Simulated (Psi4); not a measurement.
## SiCl₃O: single-point calculation

System: SiCl₃O, multiplicity 2.
Method: HF/cc-pVTZ, UHF (Psi4 1.11).

The geometry comes from this level: PBE0-D4/def2-TZVP.

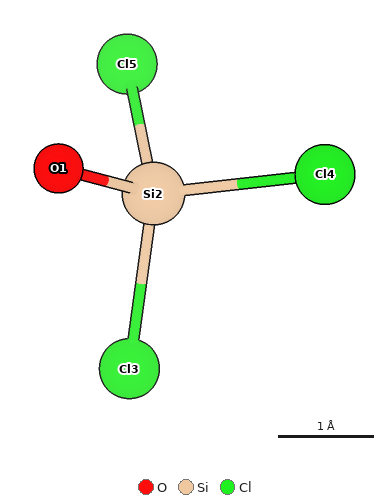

**Figure 1.** The input geometry (ball-and-stick view, seen at a tilt; atoms are numbered from 1 in the order of the input). Bond lengths as drawn: Cl–Si 2.02 Å and O–Si 1.65 Å.

## Input (calc.inp)
```
memory 1.6 GB

molecule {
  0 2
  O      0.815000    -1.070800     1.039300
  Si     0.038600    -0.018800     0.041000
  Cl    -1.536500     0.855600     0.950500
  Cl    -0.542800    -1.265500    -1.438700
  Cl     1.275600     1.425900    -0.633600
  symmetry c1
}

set reference uhf
set puream true
set scf_type df
set df_basis_scf cc-pvdz-jkfit
set maxiter 100

energy("hf/cc-pVTZ")
```

Hardware: 1 thread of Intel Xeon (Granite Rapids), 12 GiB of memory available, shared host.

Command:
```bash
psi4 calc.inp calc.out -n 1
```

## Log
```
Psi4 1.11 release

   => Loading Basis Set <=

    Name: CC-PVTZ
    Role: ORBITAL
    Keyword: BASIS

         ---------------------------------------------------------
                                   SCF
                              UHF Reference
                        1 Threads,   1525 MiB Core
         ---------------------------------------------------------

  ==> Geometry <==

    Molecular point group: c1
    Full point group: C1

    Geometry (in Angstrom), charge = 0, multiplicity = 2:

       Center              X                  Y                   Z               Mass
    ------------   -----------------  -----------------  -----------------  -----------------
         O            0.908960589290    -1.190864654291     1.183427625645    15.994914619570
         SI           0.132560589290    -0.138864654291     0.185127625645    27.976926534650
         CL          -1.442539410710     0.735535345709     1.094627625645    34.968852682000
         CL          -0.448839410710    -1.385564654291    -1.294572374355    34.968852682000
         CL           1.369560589290     1.305835345709    -0.489472374355    34.968852682000

  Running in c1 symmetry.

  Rotational constants: A =      0.06468  B =      0.06188  C =      0.04351 [cm^-1]
  Rotational constants: A =   1938.95967  B =   1855.08531  C =   1304.41234 [MHz]
  Nuclear repulsion =  433.997072395605301

  Charge       = 0
  Multiplicity = 2
  Electrons    = 73
  Nalpha       = 37
  Nbeta        = 36

  ==> Algorithm <==

  SCF Algorithm Type is DF.
  DIIS enabled.
  MOM disabled.
  Fractional occupation disabled.
  Guess Type is SAD.
  Energy threshold   = 1.00e-06
  Density threshold  = 1.00e-06
  Integral threshold = 1.00e-12

  ==> Primary Basis <==

  Basis Set: CC-PVTZ
    Blend: CC-PVTZ
    Number of shells: 58
    Number of basis functions: 166
    Number of Cartesian functions: 191
    Spherical Harmonics?: true
    Max angular momentum: 3

   => Loading Basis Set <=

    Name: CC-PVDZ-JKFIT
    Role: JKFIT
    Keyword: DF_BASIS_SCF

  ==> Integral Setup <==

  DFHelper Memory: AOs need 0.113 GiB; user supplied 1.118 GiB.
  SCF_SUBTYPE=INCORE selected. In-core MEM_DF algorithm will be used.
  Using in-core AOs.

  ==> MemDFJK: Density-Fitted J/K Matrices <==

    J tasked:                   Yes
    K tasked:                   Yes
    wK tasked:                   No
    Memory [MiB]:              1144
    Algorithm:                 Core
    Schwarz Cutoff:           1E-12
    Mask sparsity (%):       0.0000
    Fitting Condition:        1E-10

   => Auxiliary Basis Set <=

  Basis Set: CC-PVDZ-JKFIT
    Blend: CC-PVDZ-JKFIT
    Number of shells: 168
    Number of basis functions: 518
    Number of Cartesian functions: 601
    Spherical Harmonics?: true
    Max angular momentum: 3

  Minimum eigenvalue in the overlap matrix is 3.2910960642E-03.
  Reciprocal condition number of the overlap matrix is 7.1993487138E-04.
    Using symmetric orthogonalization.

  ==> Pre-Iterations <==

  SCF Guess: Superposition of Atomic Densities via on-the-fly atomic UHF (no occupation information).

   -------------------------
    Irrep   Nso     Nmo
   -------------------------
     A        166     166
   -------------------------
    Total     166     166
   -------------------------

  ==> Iterations <==

                           Total Energy        Delta E     RMS |[F,P]|

   @DF-UHF iter SAD: -1742.00609193338028   -1.74201e+03   0.00000e+00
   @DF-UHF iter   1: -1742.11918083501382   -1.13089e-01   4.25400e-03 ADIIS/DIIS
   @DF-UHF iter   2: -1741.96791460745021    1.51266e-01   6.66962e-03 ADIIS/DIIS
   @DF-UHF iter   3: -1742.49196741947185   -5.24053e-01   1.97168e-03 ADIIS/DIIS
   @DF-UHF iter   4: -1742.54550095778382   -5.35335e-02   6.22002e-04 ADIIS/DIIS
   @DF-UHF iter   5: -1742.55193542048096   -6.43446e-03   2.00279e-04 ADIIS/DIIS
   @DF-UHF iter   6: -1742.55275531745087   -8.19897e-04   4.56441e-05 DIIS
   @DF-UHF iter   7: -1742.55283206791137   -7.67505e-05   2.08005e-05 DIIS
   @DF-UHF iter   8: -1742.55285030421965   -1.82363e-05   9.89029e-06 DIIS
   @DF-UHF iter   9: -1742.55285625582110   -5.95160e-06   5.52808e-06 DIIS
   @DF-UHF iter  10: -1742.55285926777424   -3.01195e-06   3.84036e-06 DIIS
   @DF-UHF iter  11: -1742.55286127439012   -2.00662e-06   2.70972e-06 DIIS
   @DF-UHF iter  12: -1742.55286289636933   -1.62198e-06   1.23673e-06 DIIS
   @DF-UHF iter  13: -1742.55286319692959   -3.00560e-07   3.92649e-07 DIIS
  Energy and wave function converged.

  ==> Post-Iterations <==

   @Spin Contamination Metric:   6.768171583E-03
   @S^2 Expected:                7.500000000E-01
   @S^2 Observed:                7.567681716E-01
   @S   Expected:                5.000000000E-01
   @S   Observed:                5.000000000E-01

    Orbital Energies [Eh]
    ---------------------

    Alpha Occupied:

       1A   -104.864797     2A   -104.864767     3A   -104.863819
       4A    -68.934329     5A    -20.659179     6A    -10.591752
       7A    -10.591721     8A    -10.590770     9A     -8.058312
      10A     -8.058281    11A     -8.057770    12A     -8.056991
      13A     -8.056961    14A     -8.056846    15A     -8.056816
      16A     -8.056159    17A     -8.055775    18A     -6.268665
      19A     -4.376650    20A     -4.376180    21A     -4.375688
      22A     -1.414013    23A     -1.162139    24A     -1.125041
      25A     -1.122760    26A     -0.738617    27A     -0.707407
      28A     -0.635440    29A     -0.632698    30A     -0.583294
      31A     -0.563154    32A     -0.522654    33A     -0.518094
      34A     -0.516044    35A     -0.492161    36A     -0.488644
      37A     -0.477810

    Alpha Virtual:

      38A      0.135375    39A      0.160673    40A      0.191358
      41A      0.191981    42A      0.226050    43A      0.276384
      44A      0.278913    45A      0.306190    46A      0.357894
      47A      0.358510    48A      0.363320    49A      0.372884
      50A      0.452419    51A      0.466067    52A      0.466493
      53A      0.492200    54A      0.505999    55A      0.510340
      56A      0.514662    57A      0.549574    58A      0.554514
      59A      0.570526    60A      0.627539    61A      0.635767
      62A      0.640381    63A      0.680224    64A      0.721193
      65A      0.738399    66A      0.748358    67A      0.783870
      68A      0.808284    69A      0.825398    70A      0.848158
      71A      0.866450    72A      0.894956    73A      0.918805
      74A      0.933939    75A      0.934257    76A      1.003151
      77A      1.038843    78A      1.121949    79A      1.122660
      80A      1.170699    81A      1.233598    82A      1.254069
      83A      1.284969    84A      1.378069    85A      1.390866
      86A      1.404610    87A      1.413876    88A      1.438469
      89A      1.476070    90A      1.482736    91A      1.498826
      92A      1.539604    93A      1.745539    94A      1.832337
      95A      1.838605    96A      2.148730    97A      2.163776
      98A      2.227256    99A      2.227987   100A      2.231670
     101A      2.240565   102A      2.250181   103A      2.250908
     104A      2.292243   105A      2.301966   106A      2.309813
     107A      2.315689   108A      2.315929   109A      2.327892
     110A      2.345838   111A      2.349757   112A      2.365986
     113A      2.394492   114A      2.406891   115A      2.408062
     116A      2.408124   117A      2.408892   118A      2.409178
     119A      2.416366   120A      2.461187   121A      2.481909
     122A      2.496458   123A      2.517893   124A      2.541864
     125A      2.550341   126A      2.572597   127A      2.578113
     128A      2.603931   129A      2.611004   130A      2.616089
     131A      2.623207   132A      2.631239   133A      2.637656
     134A      2.665554   135A      2.807923   136A      2.892115
     137A      2.900645   138A      2.916483   139A      2.953018
     140A      2.998391   141A      2.998567   142A      3.012999
     143A      3.043641   144A      3.082465   145A      3.727168
     146A      3.742528   147A      4.153932   148A      4.219746
     149A      4.456142   150A      5.138764   151A      5.359477
     152A      5.401486   153A      5.457399   154A      5.512815
     155A      5.565381   156A      5.606855   157A      5.625242
     158A      5.637371   159A      5.686686   160A      5.728902
     161A      6.710829   162A      6.712995   163A      7.017478
     164A      7.072237   165A      7.222182   166A      9.302992

    Beta Occupied:

       1A   -104.864776     2A   -104.864748     3A   -104.863283
       4A    -68.934827     5A    -20.621620     6A    -10.591734
       7A    -10.591704     8A    -10.590199     9A     -8.058310
      10A     -8.058282    11A     -8.056886    12A     -8.056857
      13A     -8.056833    14A     -8.056805    15A     -8.056623
      16A     -8.055467    17A     -8.054855    18A     -6.269407
      19A     -4.377244    20A     -4.376823    21A     -4.376635
      22A     -1.263227    23A     -1.154727    24A     -1.122597
      25A     -1.121499    26A     -0.721101    27A     -0.614204
      28A     -0.611279    29A     -0.593273    30A     -0.540800
      31A     -0.520274    32A     -0.514095    33A     -0.513725
      34A     -0.493784    35A     -0.484811    36A     -0.477372

    Beta Virtual:

      37A      0.022771    38A      0.136696    39A      0.179510
      40A      0.193330    41A      0.220255    42A      0.227081
      43A      0.277796    44A      0.278683    45A      0.310493
      46A      0.357753    47A      0.359079    48A      0.374082
      49A      0.384405    50A      0.454910    51A      0.467004
      52A      0.474421    53A      0.493436    54A      0.506308
      55A      0.511523    56A      0.514730    57A      0.551322
      58A      0.566999    59A      0.586801    60A      0.628163
      61A      0.636414    62A      0.640572    63A      0.687698
      64A      0.721862    65A      0.748453    66A      0.753348
      67A      0.793823    68A      0.809099    69A      0.831233
      70A      0.854446    71A      0.868571    72A      0.914666
      73A      0.940432    74A      0.941030    75A      0.964970
      76A      1.005822    77A      1.067891    78A      1.122758
      79A      1.131123    80A      1.172822    81A      1.234254
      82A      1.258991    83A      1.287529    84A      1.388339
      85A      1.401864    86A      1.405226    87A      1.433879
      88A      1.440363    89A      1.484639    90A      1.496093
      91A      1.509139    92A      1.539741    93A      1.767110
      94A      1.889619    95A      1.894903    96A      2.168330
      97A      2.183708    98A      2.227923    99A      2.228694
     100A      2.231799   101A      2.241902   102A      2.250515
     103A      2.255110   104A      2.292410   105A      2.305304
     106A      2.310694   107A      2.315803   108A      2.321579
     109A      2.328788   110A      2.346961   111A      2.350956
     112A      2.366938   113A      2.394710   114A      2.407396
     115A      2.408250   116A      2.409161   117A      2.409405
     118A      2.409546   119A      2.420952   120A      2.464711
     121A      2.482366   122A      2.505931   123A      2.523206
     124A      2.542711   125A      2.554364   126A      2.575571
     127A      2.579982   128A      2.604918   129A      2.612665
     130A      2.617382   131A      2.623554   132A      2.632108
     133A      2.639527   134A      2.675933   135A      2.811235
     136A      2.892388   137A      2.901368   138A      2.919015
     139A      2.954719   140A      2.998444   141A      3.001818
     142A      3.013668   143A      3.045414   144A      3.085840
     145A      3.727109   146A      3.743427   147A      4.244018
     148A      4.291059   149A      4.467864   150A      5.151097
     151A      5.363102   152A      5.403753   153A      5.477965
     154A      5.556233   155A      5.598196   156A      5.633839
     157A      5.650046   158A      5.670737   159A      5.688816
     160A      5.743853   161A      6.800472   162A      6.803310
     163A      7.087890   164A      7.099863   165A      7.250441
     166A      9.345234

    Final Occupation by Irrep:
              A
    DOCC [    36 ]
    SOCC [     1 ]
    NA   [    37 ]
    NB   [    36 ]

  @DF-UHF Final Energy: -1742.55286319692959

   => Energetics <=

    Nuclear Repulsion Energy =            433.9970723956053007
    One-Electron Energy =               -3274.9469162424111346
    Two-Electron Energy =                1098.3969806498762409
    Total Energy =                      -1742.5528631969295930

  UHF NO Occupations:
  HONO-2 :   35  A 1.9993400
  HONO-1 :   36  A 1.9981831
  HONO-0 :   37  A 1.0000000
  LUNO+0 :   38  A 0.0018169
  LUNO+1 :   39  A 0.0006600
  LUNO+2 :   40  A 0.0004818
  LUNO+3 :   41  A 0.0004092

Computation Completed

Properties will be evaluated at   0.000000,   0.000000,   0.000000 [a0]

Properties computed using the SCF density matrix

 Multipole Moments:

 ------------------------------------------------------------------------------------
     Multipole            Electronic (a.u.)      Nuclear  (a.u.)        Total (a.u.)
 ------------------------------------------------------------------------------------

 L = 1.  Multiply by 2.5417464519 to convert [e a0] to [Debye]
 Dipole X            :         -0.5842565            0.4849472           -0.0993093
 Dipole Y            :          0.8388262           -0.6090961            0.2297301
 Dipole Z            :         -0.7347658            0.6408376           -0.0939281
 Magnitude           :                                                    0.2673215

 ------------------------------------------------------------------------------------

	total time  =          4 seconds =       0.07 minutes

    Psi4 run time: 0:00:04.78
```

## Summary

```tsv
quantity	value
outcome	converged
total energy	−1742.552863 hartree
basis functions	166
⟨S²⟩	0.757
dipole moment	0.68 D
wall time	6.3 s
peak memory	0.39 GiB
```
